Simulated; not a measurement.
## PbO (model cell, started as CsCl type): a soft mode frozen in

Which phase does PbO (model cell, started as CsCl type) fall into along its unstable mode, and how much energy does it gain?

Program: an electronic-structure code. Level of theory: DFT LDA, scalar-relativistic, plane waves, PAW. Results are calculated unless marked as measured.

The structure was built from a prototype and need not be the compound's stable phase.

## Step 1: The starting structure

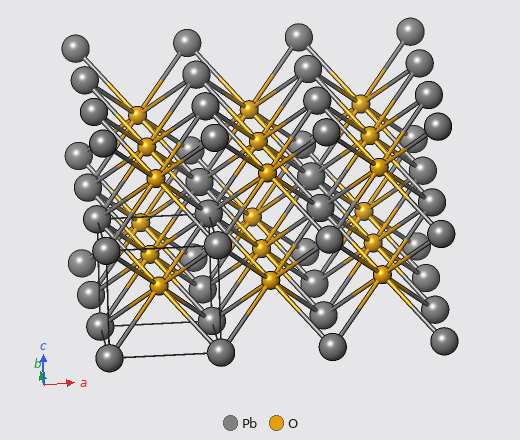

The cell as given, slightly off an axis (lead grey, oxygen orange). 3×3×2 cells are drawn. Some periodic images of atoms are drawn too.

## Step 2: The dispersion

The cell comes from relaxations at this level that are not shown. Stability and thermal properties need the whole zone. Linear response on a 4×4×4 q mesh gives force constants as far as a supercell of that size would.

input.yaml

```yaml
crystal:
  lattice:
    - [3.1241775346, 0.0, 0.0]
    - [0.0, 3.1241775346, 0.0]
    - [0.0, 0.0, 3.1241775346]
  atoms:
    - { symbol: Pb, position: [0.0, 0.0, 0.0] }
    - { symbol: O, position: [0.5, 0.5, 0.5] }
kpoints:
  mp_grid: { grid: [12, 12, 12] }
hamiltonian:
  xc: lda
scf:
  occupations: { method: fixed }
output:
  eigenvalues: true
phonons:
  method: dfpt
  qmesh: [4, 4, 4]
  temperatures: { t_max: 1000, t_step: 50 }
  qpath:
    path:
      - [[0.0, 0.0, 0.0], [0.0, 0.5, 0.0], [0.5, 0.5, 0.0], [0.0, 0.0, 0.0], [0.5, 0.5, 0.5], [0.0, 0.5, 0.0]]
      - [[0.5, 0.5, 0.5], [0.5, 0.5, 0.0]]
    npoints: 10
```

On the command line:

```bash
> dft run input.yaml --threads 4 --pin off --max-ram 7168MiB --backend cpu --events-out ev --progress --plain --runs-dir out
```

Numbers of over 12 decimals in the logs are rounded to 6 here.

Log:

```text
Engine: dft, aarch64-unknown-linux-gnu
Pseudopotentials: kind: paw
Pseudopotential: Pb, paw, valence charge 14, recommended cutoff 420 eV (normal), Pb.paw
Pseudopotential: O, paw, valence charge 6, recommended cutoff 420 eV (normal), O.paw
Functional definition: SPW92
  exchange = slater_x
  correlation = pw_c
Crystal: 2 atoms, lattice volume = 30.493 Å³
Basis set: ecut = 420 eV, 619 PW (Γ), exchange–correlation on 48×48×48 points (8 copies of the dense FFT grid, shifted against one another)
Bands: 14, of which v1, the nominal top of the filled ones, is band 10 counted from 1 (9 counted from 0)
Symmetry: 48 space group operations
k-points: 84 of 1728
Non-local potential: Pb, projectors of the file, l = 0: 2, l = 1: 2, l = 2: 2, l = 3: 2
Non-local potential: O, projectors of the file, l = 0: 2, l = 1: 2, l = 2: 1
PAW form: soft (Blöchl's): semilocal exchange-correlation on the pseudo side does not see the compensation charge
PAW frozen core: Pb, regenerated for the run's functional, and the local potential with it (the file was generated under x = pbe(κ = 0.804, μ = 0.219515), c = pbe(β = 0.066725))
PAW frozen core: O, regenerated for the run's functional, and the local potential with it (the file was generated under x = pbe(κ = 0.804, μ = 0.219515), c = pbe(β = 0.066725))
PAW one-centre angular grid: Pb, 590 points (default); XC on 64 Gauss nodes
PAW one-centre angular grid: O, 110 points (default); XC on 64 Gauss nodes
Initial density: superposition of atomic densities (neutral atoms: chi_scale 0, normalization atom), corrected by the library's trained network
Initial wavefunctions: pseudopotential atomic-orbital guess
Functional: x = slater, c = lda
SCF iter   1: F=—  HF=-12156.380067 eV  |F-HF|=—  |Δ(HF+E_count)|=         —  Δρ=1.32e-2  dr2=4.95e-2  ethr=1.77e-3  ⟨swp⟩=4.5  Hψ=5581  notcnv=0  defer=142
preconditioner: auto → none  [insulator: Δε(μ)=0.000 eV  Ē_g=18.000 eV  n_scr=6 (ndim 8)  ℏωp=30.1 eV  f_vac=0.000  ε∞_Penn≈3.8]
SCF iter   2: F=—  HF=-12156.379755 eV  |F-HF|=—  |Δ(HF+E_count)|=   3.12e-4  Δρ=1.39e-2  dr2=5.64e-2  ethr=2.47e-4  ⟨swp⟩=2.3  Hψ=2428  notcnv=0  defer=161
SCF iter   3: F=—  HF=-12156.367966 eV  |F-HF|=—  |Δ(HF+E_count)|=   1.18e-2  Δρ=2.09e-3  dr2=9.48e-4  ethr=2.47e-4  ⟨swp⟩=2.5  Hψ=1627  notcnv=0  defer=154
SCF iter   4: F=—  HF=-12156.367765 eV  |F-HF|=—  |Δ(HF+E_count)|=   2.00e-4  Δρ=3.48e-4  dr2=1.04e-5  ethr=4.74e-6  ⟨swp⟩=2.8  Hψ=2322  notcnv=0  defer=159
SCF iter   5: F=—  HF=-12156.367763 eV  |F-HF|=—  |Δ(HF+E_count)|=   1.79e-6  Δρ=1.30e-4  dr2=3.53e-6  ethr=5.18e-8  ⟨swp⟩=2.0  Hψ=2020  notcnv=0  defer=116
SCF iter   6: F=—  HF=-12156.367763 eV  |F-HF|=—  |Δ(HF+E_count)|=   6.41e-7  Δρ=4.22e-6  dr2=2.77e-9  ethr=1.76e-8  ⟨swp⟩=2.1  Hψ=1967  notcnv=0  defer=97
SCF iter   7: F=—  HF=-12156.367764 eV  |F-HF|=—  |Δ(HF+E_count)|=   1.73e-6  Δρ=6.02e-7  dr2=7.68e-11  ethr=1.38e-11  ⟨swp⟩=2.1  Hψ=1993  notcnv=0  defer=86
SCF iter   8: F=-12156.367764 eV  HF=-12156.367764 eV  |F-HF|=1.82e-12  |Δ(HF+E_count)|=  1.82e-11  Δρ=1.99e-8  dr2=9.01e-14  ethr=1.00e-12  ⟨swp⟩=8.0  Hψ=7023  notcnv=0
SCF 1 converged in 8 iterations: F = -12156.367764 eV  dr2 = 9.01e-14
  greatest PAW one-centre occupation: 0.982 electrons in one spin orbital (limit 2), on the Pb atom at site 0 (counted from 0), in its partial waves of l = 2
k-points: 196 of 1728 (irreducible under 8 space group operations, time reversal used)
Initial density: read from a saved state, or passed on in memory by an earlier SCF of this step, an earlier step, the calling program or the single point that the run made first
iter 1 solved again at ethr=8.65e-8 eV; its pass at ethr=3.10e-3 eV (dr2=1.73e-5 eV) is discarded
SCF iter   1: F=—  HF=-12156.367763 eV  |F-HF|=—  |Δ(HF+E_count)|=         —  Δρ=3.04e-7  dr2=1.51e-11  ethr=8.65e-8  ⟨swp⟩=3.6  Hψ=21411  notcnv=0  defer=375
eigensolver tolerance schedule: the retry pair's looser diagonalisation over-reported the residual by 1144331.64 of it (diagonalisation noise at an unbounded share of the residual, at the tolerance the schedule requests for it); recorded, not acted on — ethr = c·dr2/N_el stays at c = 1.0e-1
preconditioner: auto → none  [insulator: Δε(μ)=0.076 eV  Ē_g=18.061 eV  n_scr=6 (ndim 8)  ℏωp=30.1 eV  f_vac=0.000  ε∞_Penn≈3.8]
SCF iter   2: F=—  HF=-12156.367764 eV  |F-HF|=—  |Δ(HF+E_count)|=   1.28e-6  Δρ=4.91e-7  dr2=5.77e-11  ethr=1.00e-12  ⟨swp⟩=8.2  Hψ=15134  notcnv=0
SCF iter   3: F=-12156.367764 eV  HF=-12156.367764 eV  |F-HF|=3.64e-12  |Δ(HF+E_count)|=  1.46e-11  Δρ=1.44e-7  dr2=3.53e-12  ethr=1.00e-12  ⟨swp⟩=1.0  Hψ=6272  notcnv=0
SCF 2 converged in 3 iterations: F = -12156.367764 eV  dr2 = 3.53e-12
NSCF: frozen V_eff on 196 k-points
NSCF: frozen V_eff on 87 k-points
DFPT response loops at Γ: preconditioner auto → none (the input reference at scf.mixing.eps_inf says where Resta's filter doesn't serve); β = 0.50; Broyden in place of MSR1
phonons: the run's symmetry doesn't show that the Born effective charges vanish, and it interpolates frequencies without the dipole-dipole term. In a polar insulator or semiconductor they then lack LO-TO splitting, and the branches near Gamma, sound speeds, density of states, thermodynamics and thermal conductivity can be off. Where the input admits it, phonons.dielectric: true or phonons.non_analytic_term supplies t [...]
NSCF: frozen V_eff on 84 k-points
NSCF: frozen V_eff on 196 k-points
DFPT response loops at q = (0, 0, 0) (fractional): mixed as the last ones told, above
NSCF: frozen V_eff on 1176 k-points
DFPT response loops at q = (0, 0, 0.25) (fractional): preconditioner auto → Resta (q_TF=auto, 2.543 Å⁻¹)  ε∞=28.1 (no band partly filled); β = 1.00, the filter's whole step (`scf.mixing.beta` (0.50) is not read by the response loops at its default; to damp them type it under 1.00, their step now; it binds the ground state too); Broyden in place of MSR1
NSCF: frozen V_eff on 686 k-points
DFPT response loops at q = (0, 0, -0.5) (fractional): mixed as the last ones told, above
NSCF: frozen V_eff on 2016 k-points
DFPT response loops at q = (0, 0.25, 0.25) (fractional): mixed as the last ones told, above
NSCF: frozen V_eff on 1176 k-points
DFPT response loops at q = (0, 0.25, -0.5) (fractional): mixed as the last ones told, above
NSCF: frozen V_eff on 686 k-points
DFPT response loops at q = (0, -0.5, -0.5) (fractional): mixed as the last ones told, above
NSCF: frozen V_eff on 1872 k-points
DFPT response loops at q = (0.25, 0.25, 0.25) (fractional): mixed as the last ones told, above
NSCF: frozen V_eff on 2016 k-points
DFPT response loops at q = (0.25, 0.25, -0.5) (fractional): mixed as the last ones told, above
NSCF: frozen V_eff on 1176 k-points
DFPT response loops at q = (0.25, -0.5, -0.5) (fractional): mixed as the last ones told, above
NSCF: frozen V_eff on 392 k-points
DFPT response loops at q = (-0.5, -0.5, -0.5) (fractional): mixed as the last ones told, above
SCF converged after 8 iterations
Free energy (F): -12156.367764 eV
Harris-Foulkes:  -12156.367764 eV  (|F-HF|=1.82e-12)
Internal energy: -12156.367764 eV  (E = F + TS)
E sigma→0 (E₀):  -12156.367764 eV
Fermi energy:    12.221645 eV
--- Per-component energies (eV) ---
  E_band       = 15.765361
  E_kinetic    = 461.272043
  E_local      = -1056.716791  (includes V_loc(G=0)·N_el)
  E_nonlocal   = 404.197055
  E_hartree    = 401.667211
  E_xc         = -293.197827
  E_vxc        = -228.573472  (∫ρ·V_xc dr)
  E_paw        = -10246.153230  (= ΣΔE_a)
  E_vpaw       = -367.750362  (= ΣTr[D̂ρ^β])
  E_aug_tail   = 0.002459  (compensation charges beyond the density's cutoff)
  E_ewald      = -1827.457893
  E_core_change = 0.019208  (= ΣΔE_core)
  E_smearing   = -0.000000  (= −TS)
  E_closure    = 0.000000  (closes the sum)
  Σ components = -12156.367764   (vs F -12156.367764, Δ=0.00e0)
--- Band table (eV; the first three rows and the last of 84) ---
  k-point 0: bands = [... 6 lower, 3.6696, 9.9713, 9.9713, 9.9713, 20.9754, 20.9754, 20.9754, 21.8757]
  k-point 1: bands = [... 6 lower, 3.5951, 9.9923, 10.0277, 10.0277, 19.6352, 20.9326, 20.9326, 21.9164]
  k-point 2: bands = [... 6 lower, 3.3906, 10.0713, 10.1847, 10.1847, 17.8543, 20.8000, 20.8000, 22.0375]
  k-point 83: bands = [... 6 lower, 8.9149, 9.5469, 9.5469, 9.5469, 12.5560, 12.5560, 12.5560, 25.6877]
--- Phonons (Γ-DFPT): 2 representative perturbations + reference (Σ response iterations 7) ---
  ASR residual: 2.664e-5 → 0.000e0 eV/Å²; symmetrization residual: 1.087e-6 eV/Å²
  ASR residual per site (eV/Å²): 2.66e-5 1.03e-5
  Γ frequencies (cm⁻¹): -207.93 -207.93 -207.93 0.00 0.00 0.00
--- Phonons (arbitrary-q DFPT): 10 irreducible q on the 4×4×4 mesh ---
  q = [0.0000, 0.0000, 0.0000] (star 1, of the zone-centre solve; hermiticity 9.20e-7, symmetrization 4.73e-12): -207.93 -207.93 -207.93 -0.00 0.00 0.00
  q = [0.0000, 0.0000, 0.2500] (star 6, 4 solved perturbations in 1848 linear systems a pass and spin channel, the states on 588 of 1728 k-point pairs; hermiticity 6.88e-7, symmetrization 3.69e-14): -111.16 -111.16 44.51 44.51 107.67 344.61
  q = [0.0000, 0.0000, -0.5000] (star 3, 4 solved perturbations in 1078 linear systems a pass and spin channel, the states on 343 of 1728 k-point pairs; hermiticity 1.25e-14, symmetrization 1.28e-12): -62.28 -62.28 137.48 137.48 150.87 367.69
  q = [0.0000, 0.2500, 0.2500] (star 12, 4 solved perturbations in 3108 linear systems a pass and spin channel, the states on 1008 of 1728 k-point pairs; hermiticity 8.55e-7, symmetrization 3.40e-13): -177.33 -94.71 47.63 93.38 101.71 307.16
  q = [0.0000, 0.2500, -0.5000] (star 12, 6 solved perturbations on 588 of 1728 k-point pairs; hermiticity 4.11e-7, symmetrization 2.32e-14): -71.15 50.55 58.77 62.97 138.01 263.04
  q = [0.0000, -0.5000, -0.5000] (star 3, 4 solved perturbations in 1078 linear systems a pass and spin channel, the states on 343 of 1728 k-point pairs; hermiticity 4.34e-7, symmetrization 1.53e-13): -205.85 -205.85 -129.00 -79.60 120.65 120.65
  q = [0.2500, 0.2500, 0.2500] (star 8, 2 solved perturbations on 936 of 1728 k-point pairs; hermiticity 7.95e-7, symmetrization 2.65e-12): 31.44 31.44 65.03 146.70 146.70 218.55
  q = [0.2500, 0.2500, -0.5000] (star 12, 4 solved perturbations in 3108 linear systems a pass and spin channel, the states on 1008 of 1728 k-point pairs; hermiticity 3.12e-7, symmetrization 2.35e-13): -158.28 -31.16 54.59 130.03 202.00 236.42
  q = [0.2500, -0.5000, -0.5000] (star 6, 4 solved perturbations in 1848 linear systems a pass and spin channel, the states on 588 of 1728 k-point pairs; hermiticity 1.68e-7, symmetrization 1.06e-13): 48.66 97.00 97.00 192.46 192.46 208.91
  q = [-0.5000, -0.5000, -0.5000] (star 1, 2 solved perturbations on 196 of 1728 k-point pairs; hermiticity 5.82e-14, symmetrization 4.09e-12): 101.35 101.35 101.35 281.15 281.15 281.15
  sum rule: each row above includes the acoustic sum rule's correction from the zone centre's row sums; it moved no ω² by more than (0.42 cm⁻¹)²
  mesh force constants: q→R imaginary residual 2.16e-18; ASR residual 2.664e-5 → 0.000e0 eV/Å²; symmetrization residual 4.441e-15 eV/Å²
  interpolated dispersion: 62 rows × 6 modes
  density of states and harmonic sums: on the 20×20×20 q-mesh, interpolated from the force constants of a 4×4×4 supercell (no non-analytic term)
  largest difference from the sums on the solved wave vectors: F 9.14e-2 eV, S 1.26e-4 and C_V 3.43e-5 eV/K
  zero-point energy: 0.036268 eV/cell   skipped modes (ω ≤ 0): 541, of them read as no rigid motion or as one in doubt: 538 (1.898e0 modes/cell left out, lowest -207.93 cm⁻¹)   left out of the sums: 3.16e-1 of the cell's modes: C_V's classical limit lies that fraction below 3 k_B per atom; for a crystal, a wire or a layer, F and S can be off by more, and a phonons.interpolated_qmesh denser along its periods is the remedy for the sampling
```

The job ended after 2.4 min (4 threads of Arm Neoverse V2, shared host; peak memory 1.3 GiB).

Reading the cycles: dr2 is the Hartree energy of the density residual (eV), the measure of convergence; HF is the Harris–Foulkes estimate of the energy, which meets the free energy F at convergence.

This step gave:

* gap on the k-mesh: 0.07584 eV
* volume per atom: 15.25 Å³
* sum-rule residual before enforcement: 2.66e-5 eV/Å²
* lowest frequency on the path: -207.9 cm⁻¹
* point group: m-3m
* highest frequency on the path or at a solved wavevector: 383.9 cm⁻¹
* highest optical mode at the zone centre (no LO-TO term): -207.9 cm⁻¹
* lowest optical zone-centre mode: -207.9 cm⁻¹
* lowest mode on the q mesh (acoustic modes at Γ apart): -207.9 cm⁻¹

Frequencies (cm⁻¹) solved at each irreducible wavevector; negative means imaginary. Frequencies by wavevector, by row:

| q in reciprocal lattice units | star | mode 1 | mode 2 | mode 3 | mode 4 | mode 5 | mode 6 |
| --- | --- | --- | --- | --- | --- | --- | --- |
| 0 0 0 | 1 | -207.9 | -207.9 | -207.9 | 0 | 0 | 0 |
| 0 0 0.25 | 6 | -111.2 | -111.2 | 44.5 | 44.5 | 107.7 | 344.6 |
| 0 0 -0.5 | 3 | -62.3 | -62.3 | 137.5 | 137.5 | 150.9 | 367.7 |
| 0 0.25 0.25 | 12 | -177.3 | -94.7 | 47.6 | 93.4 | 101.7 | 307.2 |
| 0 0.25 -0.5 | 12 | -71.2 | 50.5 | 58.8 | 63 | 138 | 263 |
| 0 -0.5 -0.5 | 3 | -205.8 | -205.8 | -129 | -79.6 | 120.7 | 120.7 |
| 0.25 0.25 0.25 | 8 | 31.4 | 31.4 | 65 | 146.7 | 146.7 | 218.6 |
| 0.25 0.25 -0.5 | 12 | -158.3 | -31.2 | 54.6 | 130 | 202 | 236.4 |
| 0.25 -0.5 -0.5 | 6 | 48.7 | 97 | 97 | 192.5 | 192.5 | 208.9 |
| -0.5 -0.5 -0.5 | 1 | 101.3 | 101.3 | 101.3 | 281.1 | 281.1 | 281.1 |

Interpolated from a 4×4×4 q mesh, without the LO-TO term. Phonon branches along the path, in cm⁻¹:

| point | branch 1 | branch 2 | branch 3 | branch 4 | branch 5 | branch 6 |
| --- | --- | --- | --- | --- | --- | --- |
| Γ | -208 | -208 | -208 | 0 | 0 | 0 |
| X | -62 | -62 | 138 | 138 | 151 | 368 |
| M | -206 | -206 | -129 | -80 | 121 | 121 |
| Γ | -208 | -208 | -208 | 0 | 0 | 0 |
| R | 101 | 101 | 101 | 281 | 281 | 281 |
| X | -62 | -62 | 138 | 138 | 151 | 368 |
| jump to R | 101 | 101 | 101 | 281 | 281 | 281 |
| M | -206 | -206 | -129 | -80 | 121 | 121 |

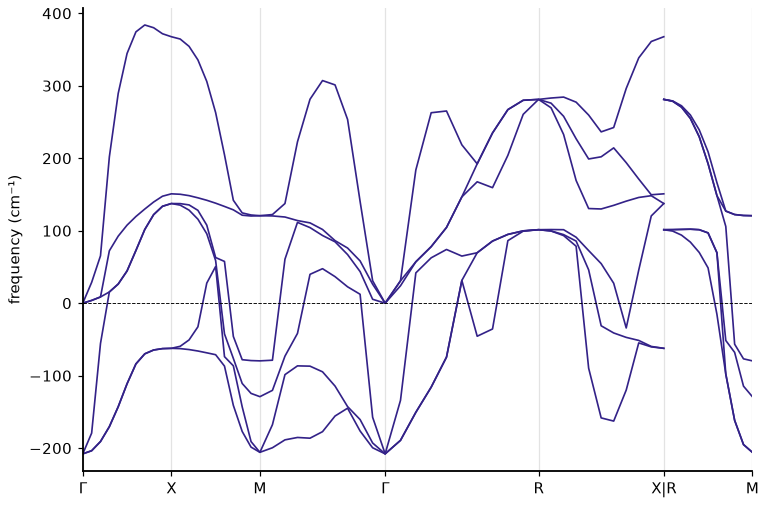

Phonon branches along the path.

Symmetry leaves 10 wavevectors to solve. The lowest mode among them, the acoustic zeros apart, lies at Γ and is imaginary, 207.9i cm⁻¹, so the energy falls along it.

## Step 3: The mode frozen in, largest atomic shift 0 Å

The mode followed lies at Γ with frequency 207.9i cm⁻¹ and is 3-fold degenerate, the softest among the wavevectors solved. At small amplitude the distorted cell has space group no. 38 by a symmetry search on the positions. The undistorted cell that holds it gives the zero of energy on the same k mesh.

input.yaml, the sections that differ from step 2:

```yaml
scf:
  occupations: { method: gaussian, width: 0.02 }
output:
  forces: true
  stress: true
  eigenvalues: true
# crystal, kpoints, hamiltonian: as in step 2
# phonons: removed
```

Log:

```text
[...]
Crystal: 2 atoms, lattice volume = 30.493 Å³
Basis set: ecut = 420 eV, 619 PW (Γ)
Bands: 14, of which v1, the nominal top of the filled ones, is band 10 counted from 1 (9 counted from 0)
Symmetry: 48 space group operations
[...]
k-points: 84 of 1728
[...]
--- Band table (eV; the first three rows and the last of 84) ---
  k-point 0: bands = [... 6 lower, 3.6696, 9.9712, 9.9712, 9.9712, 20.9754, 20.9754, 20.9754, 21.8757]
  k-point 1: bands = [... 6 lower, 3.5951, 9.9922, 10.0277, 10.0277, 19.6352, 20.9326, 20.9326, 21.9164]
  k-point 2: bands = [... 6 lower, 3.3906, 10.0713, 10.1847, 10.1847, 17.8543, 20.8000, 20.8000, 22.0375]
  k-point 83: bands = [... 6 lower, 8.9149, 9.5469, 9.5469, 9.5469, 12.5560, 12.5560, 12.5560, 25.6877]
[key lines of the parts left out:]
SCF converged after 6 iterations
Free energy (F): -12156.367764 eV
Fermi energy:    12.259562 eV
P = ⅓ Tr σ = 0.0004 GPa (0.004 kbar)
```

The job ended after 0.6 s (4 threads; peak memory 0.33 GiB).

Numbers from this step:

| Item | Value |
| --- | --- |
| pressure | 3.98e-4 GPa |
| energy from the undistorted cell | 0 meV/atom |

The run ends at a pressure of 0.00 GPa.

## Step 4: The mode frozen in, largest atomic shift 0.45 Å

The atoms are moved along the unstable eigenvector, the largest shift by 0.45 Å, with the cell fixed.

input.yaml, the sections that differ from step 3:

```yaml
crystal:
  lattice:
    - [3.1241775346, 0.0, 0.0]
    - [0.0, 3.1241775346, 0.0]
    - [0.0, 0.0, 3.1241775346]
  atoms:
    - { symbol: Pb, position: [0.0, 0.0078643874, 0.0078643874] }
    - { symbol: O, position: [0.5, 0.3981498177, 0.3981498177] }
# kpoints, hamiltonian, scf, output: as in step 3
```

Log:

```text
[...]
Crystal: 2 atoms, lattice volume = 30.493 Å³
Basis set: ecut = 420 eV, 619 PW (Γ)
Bands: 14, of which v1, the nominal top of the filled ones, is band 10 counted from 1 (9 counted from 0)
Symmetry: 4 space group operations
[...]
k-points: 301 of 1728 (time reversal used)
[...]
--- Band table (eV; the first three rows and the last of 301) ---
  k-point 0: bands = [... 6 lower, 3.9861, 9.5116, 9.7768, 10.0967, 18.7632, 20.2142, 21.3798, 23.4740]
  k-point 1: bands = [... 6 lower, 3.9146, 9.5649, 9.7975, 10.1145, 18.4953, 19.9907, 21.3353, 23.4747]
  k-point 2: bands = [... 6 lower, 3.7144, 9.7125, 9.8549, 10.1905, 17.4572, 19.9282, 21.2024, 23.4979]
  k-point 300: bands = [... 6 lower, 7.9174, 8.5714, 9.4037, 9.4763, 12.5425, 13.9475, 14.0527, 24.5251]
[key lines of the parts left out:]
SCF converged after 6 iterations
Free energy (F): -12156.517249 eV
Fermi energy:    12.339442 eV
P = ⅓ Tr σ = 5.8718 GPa (58.718 kbar)
```

It took 2.6 s on 4 threads; peak memory 0.44 GiB.

This step gave:

```
pressure                         : 5.872 GPa
gap on the k-mesh                : 0.2744 eV
energy from the undistorted cell : -74.74 meV/atom
```

The energy, extrapolated to zero smearing, is -74.74 meV/atom against the undistorted cell.

The run ends at a pressure of 5.87 GPa, with forces up to 0.16 eV/Å.

## Step 5: Energy along the mode, all amplitudes (two of the runs are shown above)

An imaginary frequency means negative curvature, so the energy should fall and then rise again as anharmonic terms take over.

This step gave:

```yaml
depth_at_the_lowest_point_sampled: 74.74 meV/atom
largest_atomic_shift_at_that_point: 0.45 Å
```

Energy from the parent against largest atomic shift:

| largest atomic shift (Å) | energy from the parent (meV/atom) |
| --- | --- |
| 0.000 | 0 |
| 0.040 | -1.09 |
| 0.080 | -4.26 |
| 0.140 | -12.5 |
| 0.220 | -28.6 |
| 0.320 | -52.1 |
| 0.450 | -74.7 |
| 0.600 | -60.1 |

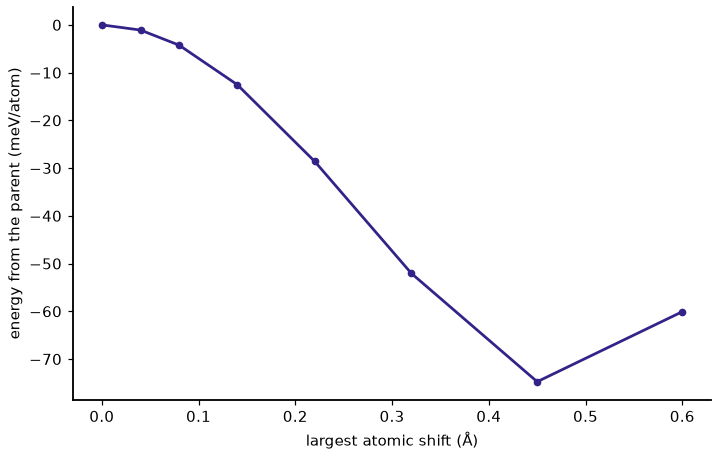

Energy from the parent against largest atomic shift.

Displacement at unit largest shift by atom:

| atom | x (Å) | y (Å) | z (Å) | size |
| --- | --- | --- | --- | --- |
| Pb1 | 0.000 | 0.055 | 0.055 | 0.078 |
| O2 | 0.000 | -0.707 | -0.707 | 1.000 |

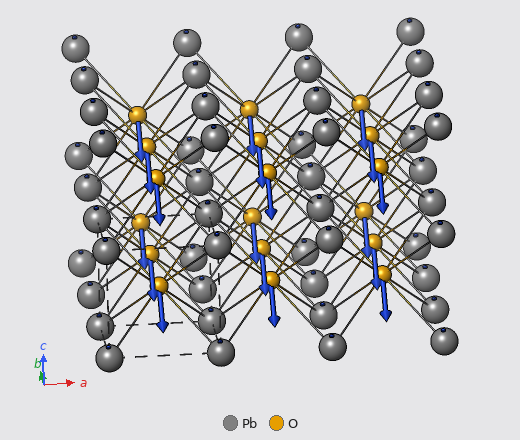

Displacement at unit largest shift as arrows, the longest 1.000 Å. 3×3×2 cells are drawn. Some periodic images of atoms are drawn too.

The lowest of the steps tried is at 0.45 Å, 74.7 meV/atom below the parent; the bottom of the well need not coincide with a step.

[end of part 1 of 3]

[Logs are printed without paths, hosts, clocks, repeated set-up lines and the standing remarks that a program may print on its own settings, such as how far it seeks lower states.]

[Hosts, paths, dates, database ids (printed as entryN), source tags and the programs' standing remarks are cut or masked in the printed files.]
